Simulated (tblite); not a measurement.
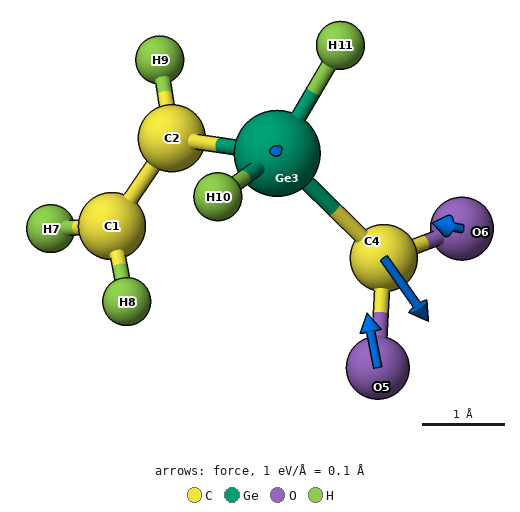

Starting geometry of C₃H₅GeO₂ (multiplicity 2) with the computed forces as blue arrows. A ball-and-stick model, seen at a tilt.

Method: GFN2-xTB geometry optimisation, gas phase in tblite 0.8.0. 

**What follows when this structure is relaxed?**

It isn't relaxed: the largest force vector, on C4, is 9.81 eV/Å. The final displacements follow the starting forces only in part (cosine between the two patterns 0.31). The largest move after the best rigid fit is that of H11, 1.30 Å. By element the largest moves are H 1.30 Å, C 0.80 Å, O 0.63 Å, Ge 0.48 Å. Near-neighbour distances that change, for instance: Ge3–C4 1.944 → 3.039 Å, Ge3–O6 2.824 → 3.380 Å, C4–O5 1.384 → 1.144 Å, C4–O6 1.268 → 1.144 Å. Bonds break, among them: Ge3–C4 (1.94 → 3.04 Å). Among the angles between lasting bonds that change: O5–C4–O6 117.6° → 178.5°, H10–Ge3–H11 112.9° → 101.5°, C2–Ge3–H11 111.8° → 103.5°. Among other motions, groups turn about C2–Ge3 by about 40°. Over 114 geometry steps the energy falls by 53.4 kcal/mol. Cost: 0.42 s on 1 thread of Arm Neoverse V2 (shared host).
